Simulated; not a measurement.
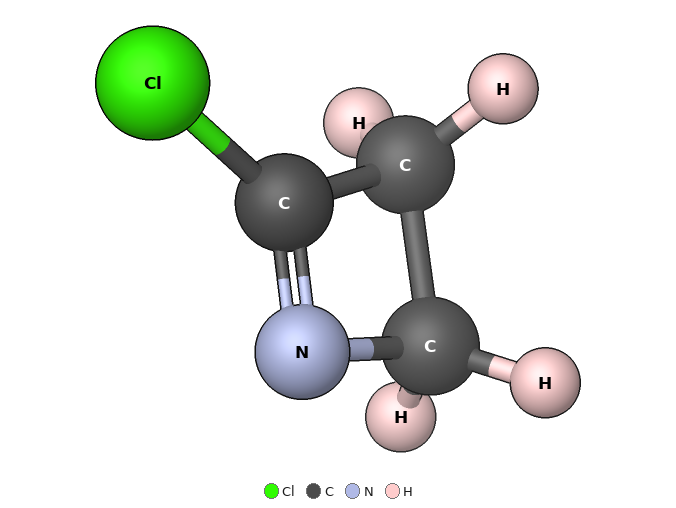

The structure as it stands in the input.

The calculation was set up as follows.

```yaml
crystal:
  periodic: [false, false, false]
  atoms:
    - {symbol: Cl, position_ang: [-1.061980, -2.393104, -0.798649]}
    - {symbol: C, position_ang: [-0.213162, -0.959515, -0.414260]}
    - {symbol: N, position_ang: [0.962011, -0.636751, -0.777755]}
    - {symbol: C, position_ang: [0.811724, 0.641154, -0.020337]}
    - {symbol: C, position_ang: [-0.613314, 0.220554, 0.404689]}
    - {symbol: H, position_ang: [0.872243, 1.513559, -0.672408]}
    - {symbol: H, position_ang: [1.539852, 0.726867, 0.787400]}
    - {symbol: H, position_ang: [-1.437944, 0.813533, 0.007813]}
    - {symbol: H, position_ang: [-0.770929, 0.027502, 1.466307]}
basis:
  gaussian: {orbitals: "6-31G*"}
hamiltonian: {xc: {name: BLYP}}
md: {timestep: 2 fs, n_steps: 20, ensemble: nvt_langevin, temperature: 300, initial_velocities: maxwell_boltzmann, friction: 0.01, seed: 150}
```

It was started with:

```sh
dft run in.yaml --threads 2 --pin off --events-out ev --progress --plain --max-ram 4352MiB
```

What the program printed (its end):

```
mean field -17184.53962096 eV, -631.5201829710 hartree, gradient 1.3e-5 eV, S^2 0.000000; 1 other end points of the search recorded, 0 dependent functions left out
the calculation of the forces begins
reference -17184.53989063 eV, -631.5201928810 hartree; 23, 23 occupied and 64, 64 virtual orbitals, 1072 factors
md step    20: t =    40.00 fs  T =   245.3 K  F+E_penalty+E_count = -17184.53962096 eV  E_kin = 0.285417 eV  (52 SCF iters)
Total energy: -17184.53989063 eV, -631.5201928810 hartree
Atom 0 at    -1.111442    -2.408167    -0.873922 Å, force     1.000221     1.323127     0.475832 eV/Å
Atom 1 at    -0.134542    -0.908526    -0.351089 Å, force     1.046419     1.302160    -0.343123 eV/Å
Atom 2 at     0.978220    -0.400930    -0.866399 Å, force    -1.221365    -1.516070     0.168998 eV/Å
Atom 3 at     0.869126     0.797328     0.100118 Å, force     1.080875    -0.488117    -0.945933 eV/Å
Atom 4 at    -0.406757     0.233577     0.661352 Å, force    -2.844404    -0.780428     0.918352 eV/Å
Atom 5 at     0.778534     1.680322    -0.550363 Å, force     0.050862     0.270285     0.385446 eV/Å
Atom 6 at     1.771072     0.819602     0.756783 Å, force    -0.494566     0.220539    -0.201890 eV/Å
Atom 7 at    -1.391744     0.780632     0.507053 Å, force     0.935032    -0.213541    -0.267408 eV/Å
Atom 8 at    -0.470373    -0.044002     1.735265 Å, force     0.446927    -0.117955    -0.190273 eV/Å
Dipole moment:    -0.121070     0.475117     0.449259 e Å
```

The run converged.

Cost: the calculation behind this (9 atoms in its input) needed 27 s on 2 threads of Arm Neoverse V2. The host was shared, and the program was a development build.
